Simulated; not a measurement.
## Geometry relaxation, with input and output: Rb

System: Rb (P6₃/mmc, 2 atoms in the cell).
Method: DFT, LDA, PAW with the program's default frozen-core files, scalar-relativistic, no spin polarisation.

Its volume is 0.50 times that of the source entry. It belongs to a series of runs on one base structure; here: shape and atoms relaxed at 0.5 of the volume. Figures and captions count atoms from 1; the log counts them from 0 in places.

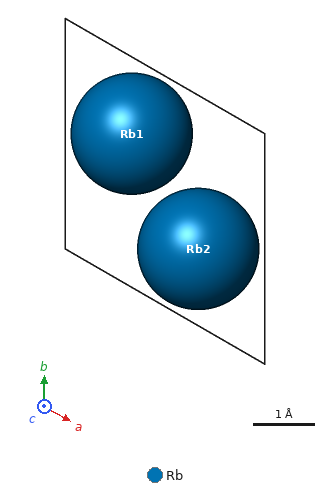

Fig. 1: The starting structure (spheres-only view of the cell of the calculation, along the c axis; atoms are numbered from 1 in the order of the input). An atom can appear more than once, as a periodic image.

### Key numbers

- outcome: converged
- space group (tolerance 0.01 Å): P6₃/mmc (194)
- electrons treated: 18
- free energy: −6340.4022 eV
- Fermi energy: 7.153 eV
- pressure: 7.64 GPa
- final volume: 78.07 Å³
- largest force (length of the vector) at the end: under 0.001 eV/Å
- final cell: a = 3.799 Å, b = 3.799 Å, c = 6.245 Å, α = 90.00°, β = 90.00°, γ = 120.00°
- hardware: 1 thread of Intel Xeon (Sapphire Rapids), 64 GiB of memory available, shared host
- wall time: 2.7 s
- peak memory: 0.39 GiB

### Remarks

The cell is under a pressure of 7.6 GPa at this level, so it is not at its equilibrium volume.

### Input file
```yaml
crystal:
  lattice:
    - [3.7993096777, 0.0, 0.0]
    - [-1.8996548388, 3.2902986977, 0.0]
    - [0.0, 0.0, 6.2450653396]
  atoms:
    - { symbol: Rb, position: [0.3333333333, 0.6666666667, 0.25] }
    - { symbol: Rb, position: [0.6666666667, 0.3333333333, 0.75] }
kpoints:
  mp_grid: { grid: [9, 9, 5] }
scf:
  occupations: { method: fermi_dirac, width: 0.1 }
hamiltonian:
  xc: lda
  pseudopotentials: { kind: paw }
output:
  forces: true
  stress: true
  write_density: true
  write_potential: true
  elf: true
  volumetric_format: npy
relax:
  f_tol: 0.005
  max_steps: 30
  cell: { stress_tol: 0.53, fix: [volume] }
```

Command:
```bash
dft run input.yaml --threads 1 --pin off --max-ram 2048MiB --backend cpu --events-out ev --progress --plain --runs-dir out
```

### What the program printed
```
Engine: dft, x86_64-unknown-linux-gnu
Pseudopotentials: kind: paw
Pseudopotential: Rb, paw, valence charge 9, recommended cutoff 420 eV (normal), Rb.paw
Functional definition: SPW92
  exchange = slater_x
  correlation = pw_c
Crystal: 2 atoms, lattice volume = 78.069 Å³
Basis set: ecut = 420 eV, 1521 PW (Γ)
Bands: 13, of which v1, the nominal top of the filled ones, is band 9 counted from 1 (8 counted from 0)
Symmetry: 24 space group operations
Space group: P63/mmc (ITA 194), of the structure as read, at distance tolerance 4.3e-5 Å
k-points: 36 of 405
Non-local potential: Rb, projectors of the file, l = 0: 3, l = 1: 2, l = 2: 2
PAW form: soft (Blöchl's): semilocal exchange-correlation on the pseudo side does not see the compensation charge
PAW frozen core: Rb, regenerated for the run's functional, and the local potential with it (the file was generated under x = pbe(κ = 0.804, μ = 0.2195149727645171), c = pbe(β = 0.06672455060314922))
PAW one-centre angular grid: Rb, 110 points (default); XC on 64 Gauss nodes
Initial density: superposition of atomic densities (neutral atoms: chi_scale 0, normalization atom), corrected by the library's trained network
Initial wavefunctions: pseudopotential atomic-orbital guess
Functional: x = slater, c = lda
SCF iter   1: F=—  HF=-6340.403378 eV  |F-HF|=—  |Δ(HF+E_count)|=         —  Δρ=4.18e-3  dr2=6.73e-3  ethr=1.77e-3  ⟨swp⟩=6.1  Hψ=3091  notcnv=0
preconditioner: auto → Kerker (q_TF=auto, 2.136 Å⁻¹)  [metal: Δε(μ)=0.139 eV  Ē_g=12.947 eV  σ=0.100 eV  W_gap=0.31  n_scr=10 (ndim 8)  ℏωp=15.7 eV  f_vac=0.000  D(μ)=1.92/eV (n_scr^D=10)]
SCF iter   2: F=—  HF=-6340.402534 eV  |F-HF|=—  |Δ(HF+E_count)|=   8.44e-4  Δρ=2.28e-3  dr2=2.79e-3  ethr=3.74e-5  ⟨swp⟩=2.0  Hψ=979  notcnv=0
SCF iter   3: F=—  HF=-6340.402172 eV  |F-HF|=—  |Δ(HF+E_count)|=   3.62e-4  Δρ=4.52e-4  dr2=2.36e-4  ethr=1.55e-5  ⟨swp⟩=1.0  Hψ=468  notcnv=0
SCF iter   4: F=—  HF=-6340.402168 eV  |F-HF|=—  |Δ(HF+E_count)|=   4.62e-6  Δρ=1.57e-4  dr2=2.94e-5  ethr=1.31e-6  ⟨swp⟩=1.0  Hψ=468  notcnv=0
SCF iter   5: F=—  HF=-6340.402165 eV  |F-HF|=—  |Δ(HF+E_count)|=   2.63e-6  Δρ=2.74e-5  dr2=7.47e-7  ethr=1.63e-7  ⟨swp⟩=1.0  Hψ=469  notcnv=0
SCF iter   6: F=-6340.402165 eV  HF=-6340.402165 eV  |F-HF|=4.21e-9  |Δ(HF+E_count)|=   6.58e-8  Δρ=4.96e-6  dr2=1.93e-8  ethr=5.56e-10  ⟨swp⟩=9.6  Hψ=3332  notcnv=0
SCF 1 converged in 6 iterations: F = -6340.402165 eV  dr2 = 1.93e-8
  greatest PAW one-centre occupation: 0.978 electrons in one spin orbital (limit 2), on the Rb atom at site 1 (counted from 0), in its partial waves of l = 0
relax step   1: F+E_penalty+E_count = -6340.40216515 eV  Δ(F+E_penalty+E_count) = +0.000e0 eV  max|allowed force component| = 1.156e-17 eV/Å  Δτ_max = 0.0000 Å  P = +7.639 GPa  Ω = 78.069 Å³  fix = [volume]  reactions: volume +7.639 GPa  (6 SCF iters, dr2 threshold 1.00e-7 eV, accepted)
Initial density: handed on by an earlier stage of this run
Initial wavefunctions: pseudopotential atomic-orbital guess (no wavefunctions were taken with the density)
iter 1 solved again at ethr=3.85e-7 eV; its pass at ethr=3.10e-3 eV (dr2=6.93e-5 eV) is discarded
SCF iter   1: F=—  HF=-6340.402167 eV  |F-HF|=—  |Δ(HF+E_count)|=         —  Δρ=5.07e-6  dr2=2.04e-8  ethr=3.85e-7  ⟨swp⟩=3.0  Hψ=4491  notcnv=0
eigensolver tolerance schedule: the retry pair's looser diagonalisation over-reported the residual by 3404.90 of it (diagonalisation noise at 0.73 of the residual, at the tolerance the schedule requests for it); recorded, not acted on — ethr = c·dr2/N_el stays at c = 1.0e-1
preconditioner: auto → Kerker (q_TF=auto, 2.136 Å⁻¹)  [metal: Δε(μ)=0.139 eV  Ē_g=12.959 eV  σ=0.100 eV  W_gap=0.31  n_scr=10 (ndim 8)  ℏωp=15.7 eV  f_vac=0.000  D(μ)=1.92/eV (n_scr^D=10)]
SCF iter   2: F=—  HF=-6340.402165 eV  |F-HF|=—  |Δ(HF+E_count)|=   1.38e-6  Δρ=3.20e-6  dr2=8.87e-9  ethr=1.13e-10  ⟨swp⟩=3.4  Hψ=1057  notcnv=0
SCF iter   3: F=-6340.402165 eV  HF=-6340.402165 eV  |F-HF|=1.34e-10  |Δ(HF+E_count)|=   2.60e-9  Δρ=6.69e-7  dr2=4.03e-10  ethr=1.25e-11  ⟨swp⟩=6.6  Hψ=3084  notcnv=0
SCF 2 converged in 3 iterations: F = -6340.402165 eV  dr2 = 4.03e-10
relax step   2: F+E_penalty+E_count = -6340.40216515 eV  Δ(F+E_penalty+E_count) = -1.153e-9 eV  max|allowed force component| = 1.388e-17 eV/Å  Δτ_max = 0.0000 Å  P = +7.639 GPa  Ω = 78.069 Å³  fix = [volume]  reactions: volume +7.639 GPa  stress off target by 4.42e-2 GPa on what of the cell is left free  SCF on the basis re-selected at this cell (its energy is not comparable with the rows above)  (3 SCF iters)
basis re-selected at this cell: Δ(F+E_penalty+E_count) = -1.153e-9 eV, ΔP = -0.000 GPa vs the last step (what re-selecting the basis moved, of the pressure what is left beyond the Pulay correction that the steps carried, after the strain that the cell walked since its last selection, with what the two solves' SCF thresholds leave and, on support functions, any second-order correction that the steps lacked; it is no measure of the basis error at this ecutwfc). This SCF's stress stands 4.42e-2 GPa from its target on what of the cell is left free (relax.cell.stress_tol is 5.30e-1 GPa) and its largest allowed force component is 1.39e-17 eV/Å (relax.f_tol is 5.00e-3 eV/Å): within both
SCF converged after 3 iterations
Free energy (F): -6340.402165 eV
Harris-Foulkes:  -6340.402165 eV  (|F-HF|=1.34e-10)
Internal energy: -6340.338372 eV  (E = F + TS)
E sigma→0 (E₀):  -6340.370268 eV
Entropy (-TS):   -0.063793 eV (-31.897 meV/atom)
Fermi energy:    7.152955 eV
--- Per-component energies (eV) ---
  E_band       = -144.668221
  E_kinetic    = 387.762110
  E_local      = -1037.574729  (includes V_loc(G=0)·N_el)
  E_nonlocal   = 357.847454
  E_hartree    = 250.322655
  E_xc         = -258.571190
  E_vxc        = -273.343775  (∫ρ·V_xc dr)
  E_paw        = -5047.607061  (= ΣΔE_a)
  E_vpaw       = -80.004202  (= ΣTr[D̂ρ^β])
  E_aug_tail   = -0.000004  (compensation charges beyond the density's cutoff)
  E_ewald      = -993.060124
  E_core_change = 0.542518  (= ΣΔE_core)
  E_smearing   = -0.063793  (= −TS)
  E_closure    = 0.000000  (closes the sum)
  Σ components = -6340.402165   (vs F -6340.402165, Δ=0.00e0)
--- Forces (eV/Å), atoms counted from 1 ---
  atom   1  Rb    -0.00000000    -0.00000000    -0.00000000
  atom   2  Rb     0.00000000     0.00000000     0.00000000
  max |Σ_I F_I| component: 9.25e-18 eV/Å
--- Stress (GPa, compression-positive) ---
        7.661254      -0.000000      -0.000000
        0.000000       7.661254       0.000000
       -0.000000       0.000000       7.595007
  P = ⅓ Tr σ = 7.6392 GPa (76.392 kbar)
--- Band table (eV; the first three rows and the last of 36) ---
  k-point 0: bands = ["-21.8394", "-21.6923", "-6.6056", "-5.5108", "-5.5108", "-5.3761", "-5.3699", "-5.3699", "4.1192", "6.7914", "9.4391", "11.0412", "11.0470"]
  k-point 1: bands = ["-21.8256", "-21.7066", "-6.5029", "-5.5124", "-5.4976", "-5.4976", "-5.3835", "-5.3835", "4.3979", "6.6145", "9.3525", "10.7225", "10.9817"]
  k-point 2: bands = ["-21.7894", "-21.7439", "-6.2221", "-5.8463", "-5.4626", "-5.4626", "-5.4191", "-5.4191", "5.1225", "5.9971", "9.4789", "10.0369", "10.9861"]
  k-point 35: bands = ["-21.6509", "-21.6509", "-6.3311", "-6.3311", "-6.1771", "-6.0580", "-5.5937", "-5.5937", "8.1549", "8.3461", "8.3903", "8.3903", "9.5880"]
--- Relaxed structure (1 steps of the walk, 1 accepted, 1 SCFs on fresh bases) ---
  F+E_penalty+E_count = -6340.40216515 eV   max|allowed force component| = 1.388e-17 eV/Å   (the final SCF, on the basis selected at the relaxed cell)
  cell:  # Å, volume = 78.0687 Å³
    - [3.79930967768137, -2.8867632150182908e-11, 0.0]
    - [-1.899654838815685, 3.290298697730568, 0.0]
    - [0.0, 0.0, 6.2450653396]
  atoms:
    - { symbol: Rb, position: [0.33333333333333337, 0.6666666666666666, 0.25000000000000006] }
    - { symbol: Rb, position: [0.6666666666666667, 0.3333333333333333, 0.7500000000000001] }
```

### File rho_z.tsv
```
# z_ang	rho[e/angstrom^3]
# format = dft-planar-average/11
# lattice	3.799309678	-0.000000000	0.000000000
# lattice	-1.899654839	3.290298698	0.000000000
# lattice	0.000000000	0.000000000	6.245065340
# sites	2
# site	37	0.000000000	2.193532465	1.561266335
# site	37	1.899654839	1.096766233	4.683799005
0.000000	4.826521e-2
0.138779	5.070133e-2
0.277558	5.885537e-2
0.416338	7.547324e-2
0.555117	1.051945e-1
0.693896	1.530450e-1
0.832675	2.204361e-1
0.971455	3.000146e-1
1.110234	3.751039e-1
1.249013	4.285749e-1
1.387792	4.551733e-1
1.526572	4.630587e-1
1.665351	4.607304e-1
1.804130	4.449342e-1
1.942909	4.052512e-1
2.081688	3.393418e-1
2.220468	2.595828e-1
2.359247	1.845045e-1
2.498026	1.266164e-1
2.636805	8.835723e-2
2.775585	6.585363e-2
2.914364	5.394051e-2
3.053143	4.886170e-2
3.191922	4.886170e-2
3.330702	5.394051e-2
3.469481	6.585363e-2
3.608260	8.835723e-2
3.747039	1.266164e-1
3.885818	1.845045e-1
4.024598	2.595828e-1
4.163377	3.393418e-1
4.302156	4.052512e-1
4.440935	4.449342e-1
4.579715	4.607304e-1
4.718494	4.630587e-1
4.857273	4.551733e-1
4.996052	4.285749e-1
5.134832	3.751039e-1
5.273611	3.000146e-1
5.412390	2.204361e-1
5.551169	1.530450e-1
5.689948	1.051945e-1
5.828728	7.547324e-2
5.967507	5.885537e-2
6.106286	5.070133e-2
```

### File v_z.tsv
```
# z_ang	v_es[eV]	v_tot[eV]
# format = dft-planar-average/11
# xc	lda
# density_cutoff_ev	1680
# datasets	Rb=:simpson_from_first_knot:soft:shift=-1844931
# lattice	3.799309678	-0.000000000	0.000000000
# lattice	-1.899654839	3.290298698	0.000000000
# lattice	0.000000000	0.000000000	6.245065340
# sites	2
# site	37	0.000000000	2.193532465	1.561266335
# site	37	1.899654839	1.096766233	4.683799005
0.000000	7.488594e0	1.210611e0
0.138779	7.403170e0	1.056434e0
0.277558	7.140430e0	5.878786e-1
0.416338	6.656959e0	-2.359174e-1
0.555117	5.916914e0	-1.441264e0
0.693896	4.810900e0	-3.113451e0
0.832675	3.051800e0	-5.498856e0
0.971455	4.253661e-1	-8.762445e0
1.110234	-2.880849e0	-1.266001e1
1.249013	-6.242910e0	-1.650346e1
1.387792	-8.869234e0	-1.944908e1
1.526572	-1.011933e1	-2.083581e1
1.665351	-9.694168e0	-2.036528e1
1.804130	-7.694622e0	-1.813717e1
1.942909	-4.604597e0	-1.464206e1
2.081688	-1.173724e0	-1.066690e1
2.220468	1.846988e0	-7.024180e0
2.359247	4.032806e0	-4.200154e0
2.498026	5.424694e0	-2.206189e0
2.636805	6.321501e0	-7.894842e-1
2.775585	6.929189e0	2.229419e-1
2.914364	7.295928e0	8.633429e-1
3.053143	7.467124e0	1.171947e0
3.191922	7.467124e0	1.171947e0
3.330702	7.295928e0	8.633429e-1
3.469481	6.929189e0	2.229419e-1
3.608260	6.321501e0	-7.894842e-1
3.747039	5.424694e0	-2.206189e0
3.885818	4.032806e0	-4.200154e0
4.024598	1.846988e0	-7.024180e0
4.163377	-1.173724e0	-1.066690e1
4.302156	-4.604597e0	-1.464206e1
4.440935	-7.694622e0	-1.813717e1
4.579715	-9.694168e0	-2.036528e1
4.718494	-1.011933e1	-2.083581e1
4.857273	-8.869234e0	-1.944908e1
4.996052	-6.242910e0	-1.650346e1
5.134832	-2.880849e0	-1.266001e1
5.273611	4.253661e-1	-8.762445e0
5.412390	3.051800e0	-5.498856e0
5.551169	4.810900e0	-3.113451e0
5.689948	5.916914e0	-1.441264e0
5.828728	6.656959e0	-2.359174e-1
5.967507	7.140430e0	5.878786e-1
6.106286	7.403170e0	1.056434e0
```

### Trajectory as extended XYZ (Å, eV, eV/Å), 2 frames, from step=1 to step=2
```
2
Lattice="3.7993 0.0000 0.0000 -1.8997 3.2903 0.0000 0.0000 0.0000 6.2451" Properties=species:S:1:pos:R:3:forces:R:3 step=1 energy=-6340.40217 pressure_GPa=7.64
Rb    0.0000    2.1935    1.5613    0.0000   0.0000   0.0000
Rb    1.8997    1.0968    4.6838    0.0000   0.0000   0.0000
2
Lattice="3.7993 0.0000 0.0000 -1.8997 3.2903 0.0000 0.0000 0.0000 6.2451" Properties=species:S:1:pos:R:3:forces:R:3 step=2 energy=-6340.40217 pressure_GPa=7.64
Rb    0.0000    2.1935    1.5613    0.0000   0.0000   0.0000
Rb    1.8997    1.0968    4.6838    0.0000   0.0000   0.0000
```

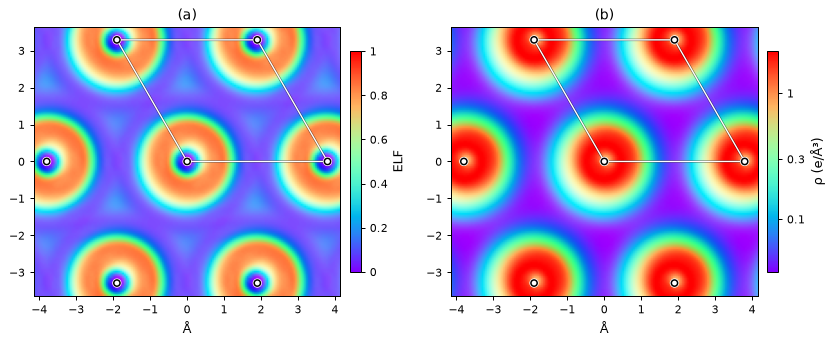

Fig. 2: (a) electron localisation function; (b) valence pseudo-density on the (001) plane of the conventional cell. Circles mark the nuclei in the plane (Rb). Atoms in the plane: Rb. Rb–Rb (3.80 Å): ρ at the midpoint is about 0.05 e/Å³; the ELF is about 0.05 at the midpoint (no localised pair between them). Away from the nuclei the density in this plane falls to 0.04 e/Å³ at its lowest. The strong features right at Rb lie inside the PAW spheres (semicore, d or f shells) and say nothing about bonding. Core electrons are frozen (PAW), so the fields are smoothed inside the atomic spheres.

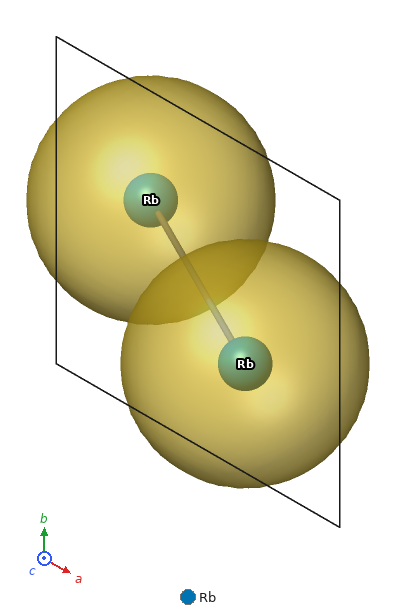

Fig. 3: Isosurface of the valence pseudo-density at 0.1 e/Å³ (yellow), seen along the c axis. Sticks mark near contacts. The outline is the cell set on symmetry axes. At this value the density breaks into separate islands; it holds about 85 % of the electrons treated as valence (semicore included). It is pinched off along the Rb–Rb (3.80 Å) contacts. On the grid the lowest density along these lines, outside the cores, is 0.05 e/Å³ (Rb–Rb, 3.80 Å).
